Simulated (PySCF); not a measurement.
## GeNH4Br: geometry relaxation

System: GeNH4Br.
Method: PBE0-D3(BJ)/def2-SVP geometry optimisation, gas phase (PySCF 2.14.0).

It belongs to a series of runs on one base structure; here: H on Ge replaced by Br.

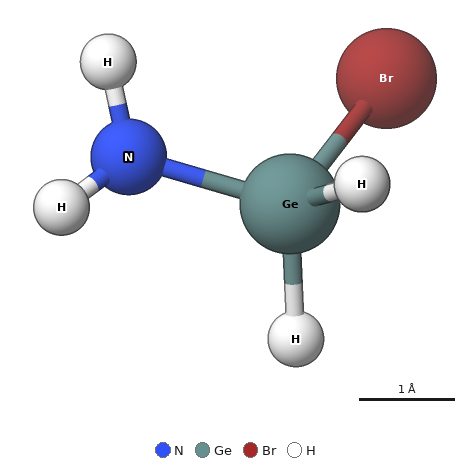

**Figure 1.** The input geometry (ball-and-stick view, seen at a tilt). Sticks mark near contacts.

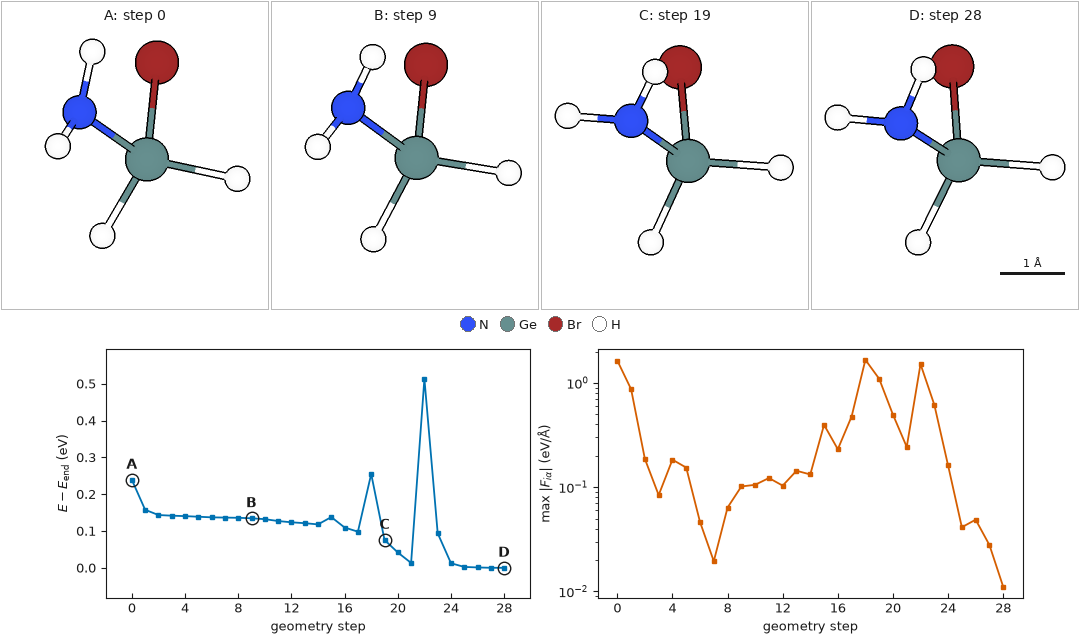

**Figure 2.** Frames of the relaxation (ball-and-stick view, seen at a tilt) above the curves, on which the letters mark them (steps are counted from 0).

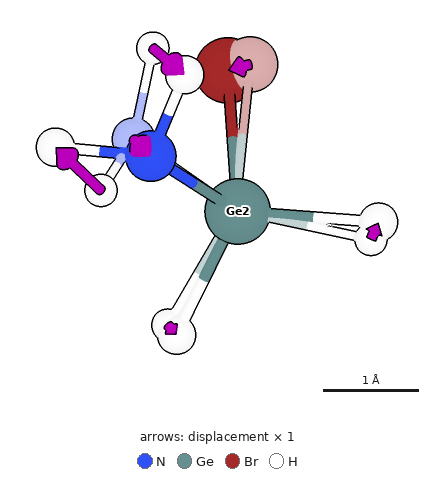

**Figure 3.** Start (faint) and end (solid) with the displacements as pink arrows, at true length (ball-and-stick view, seen at a tilt). The two geometries are laid on each other by the best rigid fit. After 28 geometry steps the energy has fallen by 0.239 eV. The largest force component goes from 1.6 to 0.011 eV/Å. The largest move after the best rigid fit is that of H5, 0.92 Å. Largest moves by element: H 0.92 Å, N 0.38 Å, Br 0.27 Å, Ge 0.04 Å. Distances before and after: Ge2–Br3 2.254 → 2.332 Å, N1–Ge2 1.768 → 1.816 Å, Ge2–H6 1.498 → 1.532 Å, Ge2–H7 1.522 → 1.532 Å. Among the angles that change: N1–Ge2–H7 117.9° → 108.6°, N1–Ge2–Br3 104.3° → 113.0°, Ge2–N1–H5 120.4° → 114.9°. (Atoms are counted from 1 in the order of the input.)

The input and output of the run follow.

**Input**
```
{"job": {"xc": "PBE0", "basis": "def2-SVP", "d3": "d3bj", "grid": 1, "shake": 0.01, "kind": "geom"}, "charge": 0, "multiplicity": 1}
N     -1.032480     0.359530    -0.212370
Ge     0.560310    -0.371020     0.021440
Br     1.991620     1.368190    -0.072890
H     -1.280230     1.175270     0.356590
H     -1.853600    -0.226790    -0.342090
H      0.810960    -1.271000    -1.149210
H      0.837370    -1.063280     1.348610
```

The first line tells a small driver script what to run in PySCF; the rest is the geometry in Å.

Command:
```bash
OMP_NUM_THREADS=1 python <driver script> task.json out
```

**Log**
```
step   0  E = -4707.12426800  max force = 0.031833
step   1  E = -4707.12725653  max force = 0.016924
step   2  E = -4707.12778180  max force = 0.003629
step   3  E = -4707.12784629  max force = 0.001633
step   4  E = -4707.12788959  max force = 0.003571
step   5  E = -4707.12795193  max force = 0.002998
step   6  E = -4707.12801184  max force = 0.000902
step   7  E = -4707.12803565  max force = 0.000379
step   8  E = -4707.12805920  max force = 0.001241
step   9  E = -4707.12810459  max force = 0.001975
step  10  E = -4707.12819417  max force = 0.002050
step  11  E = -4707.12838042  max force = 0.002381
step  12  E = -4707.12850678  max force = 0.002013
step  13  E = -4707.12859587  max force = 0.002794
step  14  E = -4707.12871563  max force = 0.002576
step  15  E = -4707.12798502  max force = 0.007702
step  16  E = -4707.12902756  max force = 0.004498
step  17  E = -4707.12944363  max force = 0.009259
step  18  E = -4707.12368304  max force = 0.032361
step  19  E = -4707.13026582  max force = 0.021300
step  20  E = -4707.13151742  max force = 0.009649
step  21  E = -4707.13256137  max force = 0.004731
step  22  E = -4707.11418339  max force = 0.029454
step  23  E = -4707.12960224  max force = 0.012020
step  24  E = -4707.13259143  max force = 0.003144
step  25  E = -4707.13296048  max force = 0.000804
step  26  E = -4707.13301088  max force = 0.000950
step  27  E = -4707.13304575  max force = 0.000542
step  28  E = -4707.13305019  max force = 0.000215
optimisation converged
```

**Trajectory as extended XYZ (Å, eV, eV/Å), 29 frames, from step=0 to step=28**
```
7
Properties=species:S:1:pos:R:3:forces:R:3 step=0 energy=-128087.37550
N    -1.0325    0.3595   -0.2124   -1.6369   0.9593   0.1280
Ge    0.5603   -0.3710    0.0214    0.3995  -0.5771   0.2877
Br    1.9916    1.3682   -0.0729    0.6994   0.6858   0.0057
H    -1.2802    1.1753    0.3566    0.1627  -0.3687  -0.2110
H    -1.8536   -0.2268   -0.3421    0.1588  -0.0182  -0.0291
H     0.8110   -1.2710   -1.1492    0.1607  -0.5181  -0.5172
H     0.8374   -1.0633    1.3486    0.0558  -0.1630   0.3358
7
Properties=species:S:1:pos:R:3:forces:R:3 step=1 energy=-128087.45682
N    -1.1069    0.4306   -0.2228    0.8703  -0.3388  -0.1769
Ge    0.5668   -0.3340   -0.0236   -0.2817   0.1012  -0.1161
Br    2.0969    1.4125   -0.0640   -0.1094  -0.1753   0.0095
H    -1.3453    1.0415    0.5443   -0.1964   0.2145   0.2588
H    -1.8421   -0.2524   -0.3654   -0.1693  -0.0693  -0.0057
H     0.8348   -1.2576   -1.2371   -0.0753   0.1669   0.1701
H     0.8327   -1.0651    1.3199   -0.0383   0.1008  -0.1397
7
Properties=species:S:1:pos:R:3:forces:R:3 step=2 energy=-128087.47112
N    -1.0858    0.4356   -0.2206    0.1866  -0.0551   0.0870
Ge    0.5615   -0.3391   -0.0216   -0.1048   0.0668  -0.0372
Br    2.1075    1.3767   -0.0600    0.0067  -0.0332   0.0086
H    -1.3396    1.0556    0.5457   -0.0504  -0.0226  -0.0486
H    -1.8339   -0.2371   -0.3746   -0.0221   0.0536  -0.0105
H     0.8096   -1.2494   -1.2303   -0.0163  -0.0063  -0.0184
H     0.8175   -1.0667    1.3125    0.0003  -0.0033   0.0190
7
Properties=species:S:1:pos:R:3:forces:R:3 step=3 energy=-128087.47287
N    -1.0724    0.4464   -0.2147   -0.0529   0.0154   0.0840
Ge    0.5574   -0.3464   -0.0183   -0.0060  -0.0048  -0.0023
Br    2.1281    1.3426   -0.0524    0.0277   0.0088   0.0067
H    -1.3367    1.0715    0.5439    0.0114  -0.0228  -0.0475
H    -1.8340   -0.2065   -0.3887    0.0251   0.0481  -0.0339
H     0.7875   -1.2525   -1.2322   -0.0061  -0.0298  -0.0266
H     0.8070   -1.0795    1.3136    0.0008  -0.0148   0.0196
7
Properties=species:S:1:pos:R:3:forces:R:3 step=4 energy=-128087.47405
N    -1.0545    0.4685   -0.2044   -0.1836   0.0669   0.0499
Ge    0.5502   -0.3616   -0.0125    0.0599  -0.0562   0.0145
Br    2.1622    1.2876   -0.0372    0.0222   0.0307   0.0018
H    -1.3263    1.0996    0.5452    0.0579  -0.0165  -0.0162
H    -1.8351   -0.1475   -0.4201    0.0498   0.0204  -0.0480
H     0.7527   -1.2639   -1.2351   -0.0012  -0.0302  -0.0093
H     0.7876   -1.1070    1.3154   -0.0049  -0.0149   0.0073
7
Properties=species:S:1:pos:R:3:forces:R:3 step=5 energy=-128087.47575
N    -1.0388    0.4920   -0.1952   -0.1541   0.0625   0.0104
Ge    0.5429   -0.3780   -0.0073    0.0620  -0.0551   0.0126
Br    2.1897    1.2387   -0.0219    0.0098   0.0273  -0.0025
H    -1.3095    1.1235    0.5528    0.0517  -0.0088   0.0179
H    -1.8330   -0.0852   -0.4579    0.0372  -0.0015  -0.0420
H     0.7210   -1.2789   -1.2361    0.0013  -0.0185   0.0064
H     0.7647   -1.1364    1.3167   -0.0079  -0.0060  -0.0027
7
Properties=species:S:1:pos:R:3:forces:R:3 step=6 energy=-128087.47738
N    -1.0280    0.5105   -0.1885   -0.0464   0.0246  -0.0083
Ge    0.5375   -0.3906   -0.0039    0.0229  -0.0176   0.0006
Br    2.2058    1.2074   -0.0110   -0.0012   0.0064  -0.0034
H    -1.2944    1.1344    0.5663    0.0144  -0.0090   0.0270
H    -1.8282   -0.0348   -0.4940    0.0112  -0.0069  -0.0227
H     0.7001   -1.2926   -1.2348    0.0025  -0.0028   0.0110
H     0.7440   -1.1585    1.3172   -0.0035   0.0053  -0.0043
7
Properties=species:S:1:pos:R:3:forces:R:3 step=7 energy=-128087.47802
N    -1.0257    0.5162   -0.1866    0.0195   0.0039  -0.0053
Ge    0.5365   -0.3930   -0.0031   -0.0033   0.0044  -0.0055
Br    2.2091    1.2017   -0.0082   -0.0038  -0.0047  -0.0024
H    -1.2920    1.1288    0.5774   -0.0129  -0.0119   0.0174
H    -1.8246   -0.0184   -0.5126   -0.0026  -0.0040  -0.0098
H     0.6971   -1.2968   -1.2330    0.0017   0.0034   0.0055
H     0.7365   -1.1629    1.3174    0.0014   0.0089   0.0000
7
Properties=species:S:1:pos:R:3:forces:R:3 step=8 energy=-128087.47867
N    -1.0253    0.5193   -0.1853    0.0638  -0.0090   0.0061
Ge    0.5369   -0.3918   -0.0026   -0.0226   0.0160  -0.0094
Br    2.2107    1.2021   -0.0067   -0.0016  -0.0087  -0.0010
H    -1.2975    1.1127    0.5918   -0.0342  -0.0139   0.0023
H    -1.8192   -0.0084   -0.5335   -0.0106  -0.0008  -0.0007
H     0.6991   -1.2970   -1.2309   -0.0002   0.0065  -0.0018
H     0.7322   -1.1613    1.3184    0.0054   0.0100   0.0045
7
Properties=species:S:1:pos:R:3:forces:R:3 step=9 energy=-128087.47990
N    -1.0257    0.5224   -0.1820    0.1016  -0.0238   0.0319
Ge    0.5390   -0.3861   -0.0006   -0.0401   0.0245  -0.0139
Br    2.2145    1.2067   -0.0035    0.0033  -0.0100   0.0007
H    -1.3195    1.0717    0.6195   -0.0545  -0.0120  -0.0216
H    -1.8052    0.0066   -0.5768   -0.0167   0.0017   0.0057
H     0.7056   -1.2919   -1.2272   -0.0024   0.0088  -0.0115
H     0.7283   -1.1538    1.3217    0.0090   0.0108   0.0087
7
Properties=species:S:1:pos:R:3:forces:R:3 step=10 energy=-128087.48234
N    -1.0271    0.5247   -0.1717    0.1054  -0.0502   0.0777
Ge    0.5440   -0.3734    0.0057   -0.0513   0.0321  -0.0219
Br    2.2237    1.2165    0.0054    0.0112  -0.0071   0.0003
H    -1.3750    0.9826    0.6650   -0.0592  -0.0008  -0.0521
H    -1.7717    0.0396   -0.6611   -0.0150   0.0062   0.0058
H     0.7177   -1.2762   -1.2215    0.0004   0.0090  -0.0215
H     0.7253   -1.1382    1.3296    0.0085   0.0108   0.0117
7
Properties=species:S:1:pos:R:3:forces:R:3 step=11 energy=-128087.48741
N    -1.0336    0.5187   -0.1391    0.0532  -0.1162   0.1224
Ge    0.5536   -0.3493    0.0224   -0.0537   0.0426  -0.0335
Br    2.2417    1.2357    0.0307    0.0171   0.0017  -0.0083
H    -1.5037    0.7736    0.7236   -0.0293   0.0316  -0.0713
H    -1.6864    0.1463   -0.8200   -0.0051   0.0226   0.0045
H     0.7426   -1.2370   -1.2128    0.0258   0.0049  -0.0279
H     0.7226   -1.1123    1.3464   -0.0082   0.0129   0.0141
7
Properties=species:S:1:pos:R:3:forces:R:3 step=12 energy=-128087.49084
N    -1.0635    0.4621   -0.0746    0.0077  -0.1035   0.0686
Ge    0.5673   -0.3146    0.0519   -0.0364   0.0221  -0.0323
Br    2.2414    1.2935    0.0969   -0.0377   0.0079  -0.0413
H    -1.7208    0.3418    0.6875    0.0382   0.0649  -0.0006
H    -1.5227    0.4293   -0.9769   -0.0216   0.0422   0.0081
H     0.8207   -1.1552   -1.2050    0.0966  -0.0242  -0.0174
H     0.7146   -1.0811    1.3714   -0.0467  -0.0094   0.0149
7
Properties=species:S:1:pos:R:3:forces:R:3 step=13 energy=-128087.49327
N    -1.0489    0.4853   -0.0989   -0.0294  -0.1437   0.0306
Ge    0.5622   -0.3322    0.0347   -0.0303   0.0244  -0.0117
Br    2.2369    1.2705    0.0507    0.0224   0.0144  -0.0137
H    -1.6221    0.5618    0.7337    0.0244   0.0419  -0.0162
H    -1.6081    0.2780   -0.9186    0.0104   0.0469   0.0070
H     0.7954   -1.1975   -1.2108    0.0173   0.0105   0.0000
H     0.7215   -1.0903    1.3604   -0.0148   0.0057   0.0041
7
Properties=species:S:1:pos:R:3:forces:R:3 step=14 energy=-128087.49653
N    -1.0527    0.4673   -0.0822   -0.0682  -0.1325  -0.0222
Ge    0.5628   -0.3352    0.0364   -0.0019   0.0161   0.0038
Br    2.2326    1.2746    0.0551    0.0288   0.0176  -0.0103
H    -1.6551    0.4959    0.7314    0.0332   0.0374   0.0173
H    -1.5809    0.3566   -0.9396    0.0174   0.0485   0.0051
H     0.8170   -1.1904   -1.2126    0.0022   0.0085   0.0094
H     0.7132   -1.0931    1.3627   -0.0115   0.0043  -0.0029
7
Properties=species:S:1:pos:R:3:forces:R:3 step=15 energy=-128087.47665
N    -1.0779    0.3373   -0.0605   -0.3717   0.2291  -0.2503
Ge    0.5578   -0.3671    0.0205    0.3961  -0.0491   0.1257
Br    2.2067    1.2798    0.1346   -0.1022   0.0043  -0.0189
H    -1.8229    0.0811    0.5672    0.0124  -0.0466   0.2716
H    -1.3969    0.9302   -0.8116    0.0372   0.0633  -0.1421
H     0.9769   -1.1414   -1.2369   -0.0496  -0.0644   0.0191
H     0.5933   -1.1442    1.3379    0.0779  -0.1367  -0.0050
7
Properties=species:S:1:pos:R:3:forces:R:3 step=16 energy=-128087.50502
N    -1.0652    0.3931   -0.0521   -0.2313  -0.0366  -0.1342
Ge    0.5589   -0.3605    0.0297    0.1841   0.0112   0.0545
Br    2.2222    1.2679    0.0696   -0.0093   0.0018   0.0000
H    -1.7337    0.3145    0.6999    0.0361   0.0258   0.1395
H    -1.4917    0.6631   -0.9273    0.0377   0.0505  -0.0584
H     0.8877   -1.1810   -1.2244   -0.0367  -0.0243   0.0076
H     0.6587   -1.1216    1.3559    0.0194  -0.0284  -0.0091
7
Properties=species:S:1:pos:R:3:forces:R:3 step=17 energy=-128087.51634
N    -1.0621    0.3745   -0.0507   -0.4761  -0.0959  -0.1463
Ge    0.5425   -0.4019    0.0122    0.3390   0.0311   0.0773
Br    2.2260    1.2129    0.0172    0.0225  -0.0162   0.0453
H    -1.6458    0.4884    0.7632    0.0508   0.0396   0.1944
H    -1.5123    0.6968   -0.8943    0.1069   0.0656  -0.1381
H     0.8555   -1.2323   -1.2369   -0.1002  -0.0254  -0.0142
H     0.6332   -1.1627    1.3405    0.0571   0.0012  -0.0185
7
Properties=species:S:1:pos:R:3:forces:R:3 step=18 energy=-128087.35958
N    -1.1492    0.2593    0.0330   -1.6256   1.1803   0.0094
Ge    0.4197   -0.5345   -0.0256    1.6641  -0.5917  -0.0672
Br    2.1431    1.0628   -0.1028   -0.0685  -0.1087   0.1628
H    -1.1591    0.9590    0.7559    0.0267  -0.1021   1.3827
H    -1.3995    0.9117   -0.6916   -0.0233  -0.3022  -1.3671
H     0.6744   -1.3415   -1.2961   -0.1898  -0.1179  -0.0625
H     0.5075   -1.3412    1.2783    0.2164   0.0422  -0.0579
7
Properties=species:S:1:pos:R:3:forces:R:3 step=19 energy=-128087.53871
N    -1.0965    0.3091   -0.0204   -1.0953   0.1667  -0.0580
Ge    0.4932   -0.4772   -0.0129    0.7949  -0.0710   0.0410
Br    2.1995    1.1265   -0.0652    0.0252  -0.0585   0.1163
H    -1.4183    0.7762    0.8126    0.0973  -0.0145   0.4519
H    -1.4952    0.8034   -0.8039    0.2307  -0.0203  -0.4722
H     0.7691   -1.3082   -1.2668   -0.1782  -0.0481  -0.0373
H     0.5850   -1.2541    1.3078    0.1255   0.0457  -0.0417
7
Properties=species:S:1:pos:R:3:forces:R:3 step=20 energy=-128087.57277
N    -1.1342    0.2940    0.0476   -0.4962   0.1942   0.1690
Ge    0.4930   -0.4820    0.0056    0.1808   0.0070  -0.1271
Br    2.1757    1.1361   -0.1153    0.0218  -0.0663   0.1208
H    -1.2626    0.9975    0.7705    0.0270  -0.1030   0.0912
H    -1.5833    0.6405   -0.7955    0.2936  -0.1395  -0.1514
H     0.6500   -1.3240   -1.2624   -0.0792  -0.0409  -0.0414
H     0.6984   -1.2864    1.3008    0.0521   0.1485  -0.0611
7
Properties=species:S:1:pos:R:3:forces:R:3 step=21 energy=-128087.60118
N    -1.1582    0.2677   -0.0106    0.0164  -0.1962   0.0947
Ge    0.5102   -0.4591   -0.0084   -0.2090   0.1058  -0.0668
Br    2.1564    1.1883   -0.0689    0.0736  -0.0175   0.0419
H    -1.4241    0.7643    0.8396    0.0511  -0.0175  -0.2433
H    -1.4685    0.7690   -0.8407    0.1270  -0.0075   0.1515
H     0.7217   -1.3218   -1.2615   -0.0594   0.0823   0.0192
H     0.6994   -1.2327    1.3018    0.0003   0.0507   0.0027
7
Properties=species:S:1:pos:R:3:forces:R:3 step=22 energy=-128087.10108
N    -1.3100    0.1618   -0.0606    0.8913   1.3371   0.2731
Ge    0.3953   -0.4917   -0.0525    0.7483  -1.2288  -0.1370
Br    2.0055    1.1917   -0.0146   -0.1282  -0.0280  -0.0383
H    -1.1674    0.7415    0.7670   -0.9379  -0.2874   1.2884
H    -1.0969    0.9835   -0.6226   -0.7846   0.2231  -1.5146
H     0.6533   -1.3326   -1.3123    0.0561   0.0814   0.0269
H     0.5571   -1.2785    1.2469    0.1550  -0.0974   0.1014
7
Properties=species:S:1:pos:R:3:forces:R:3 step=23 energy=-128087.52065
N    -1.2401    0.1969   -0.0205    0.2626   0.6181   0.0745
Ge    0.4482   -0.4867   -0.0309    0.3208  -0.4689  -0.0316
Br    2.0816    1.1751   -0.0440   -0.0307  -0.0252  -0.0088
H    -1.2819    0.7839    0.8112   -0.3221  -0.1198   0.4104
H    -1.2705    0.9091   -0.7457   -0.3052  -0.0271  -0.5175
H     0.6673   -1.3364   -1.2904    0.0046   0.0733   0.0115
H     0.6323   -1.2662    1.2714    0.0699  -0.0505   0.0615
7
Properties=species:S:1:pos:R:3:forces:R:3 step=24 energy=-128087.60199
N    -1.1976    0.2277   -0.0098    0.0577   0.1221   0.0358
Ge    0.4786   -0.4747   -0.0186    0.1100  -0.1552  -0.0138
Br    2.1261    1.1733   -0.0533    0.0162  -0.0170   0.0095
H    -1.3517    0.7878    0.8254   -0.1121  -0.0072   0.0943
H    -1.3701    0.8392   -0.8025   -0.0887   0.0128  -0.1617
H     0.6846   -1.3274   -1.2768   -0.0174   0.0599  -0.0038
H     0.6669   -1.2504    1.2868    0.0343  -0.0154   0.0396
7
Properties=species:S:1:pos:R:3:forces:R:3 step=25 energy=-128087.61203
N    -1.1774    0.2524   -0.0143    0.0114  -0.0406   0.0182
Ge    0.4885   -0.4720   -0.0121    0.0041  -0.0135   0.0279
Br    2.1589    1.1532   -0.0448    0.0214  -0.0008   0.0119
H    -1.3914    0.7841    0.8253   -0.0311   0.0208   0.0104
H    -1.3960    0.8258   -0.8243   -0.0051   0.0099  -0.0413
H     0.6839   -1.3177   -1.2732   -0.0089   0.0209  -0.0359
H     0.6705   -1.2502    1.2947    0.0082   0.0033   0.0088
7
Properties=species:S:1:pos:R:3:forces:R:3 step=26 energy=-128087.61341
N    -1.1758    0.2526   -0.0072    0.0090  -0.0488   0.0110
Ge    0.4902   -0.4697   -0.0060    0.0097  -0.0099   0.0178
Br    2.1667    1.1502   -0.0387    0.0096   0.0031   0.0107
H    -1.3888    0.8085    0.8167   -0.0284   0.0253   0.0016
H    -1.4097    0.7910   -0.8368   -0.0043   0.0204  -0.0174
H     0.6739   -1.3065   -1.2748    0.0009   0.0076  -0.0263
H     0.6804   -1.2505    1.2981    0.0035   0.0023   0.0027
7
Properties=species:S:1:pos:R:3:forces:R:3 step=27 energy=-128087.61435
N    -1.1770    0.2429   -0.0114    0.0053  -0.0105  -0.0026
Ge    0.4963   -0.4640   -0.0012   -0.0106   0.0117   0.0013
Br    2.1686    1.1618   -0.0238   -0.0059  -0.0001   0.0103
H    -1.4131    0.7951    0.8097    0.0043  -0.0010  -0.0279
H    -1.4140    0.7740   -0.8461    0.0069  -0.0024   0.0247
H     0.6888   -1.2880   -1.2784    0.0001   0.0038   0.0027
H     0.6874   -1.2461    1.3023   -0.0001  -0.0015  -0.0086
7
Properties=species:S:1:pos:R:3:forces:R:3 step=28 energy=-128087.61448
N    -1.1777    0.2382   -0.0145   -0.0028  -0.0097  -0.0037
Ge    0.4976   -0.4624    0.0007    0.0005   0.0111  -0.0003
Br    2.1663    1.1672   -0.0117   -0.0061   0.0000   0.0044
H    -1.4196    0.7912    0.8038    0.0039   0.0040  -0.0019
H    -1.4125    0.7685   -0.8497    0.0016   0.0028   0.0032
H     0.6949   -1.2799   -1.2796    0.0038  -0.0021   0.0027
H     0.6878   -1.2472    1.3022   -0.0009  -0.0061  -0.0045
```

**Results in brief**

```json
{"quantity": "outcome", "value": "converged"}
{"quantity": "total energy", "value": "−4707.133050 hartree"}
{"quantity": "dipole moment", "value": "1.82 D"}
{"quantity": "point group", "value": "Cs"}
{"quantity": "hardware", "value": "1 CPU thread, shared host"}
{"quantity": "wall time", "value": "2 min"}
{"quantity": "peak memory", "value": "0.41 GiB"}
```

Hardware: one thread of Arm Neoverse V1. The machine was shared with other jobs.
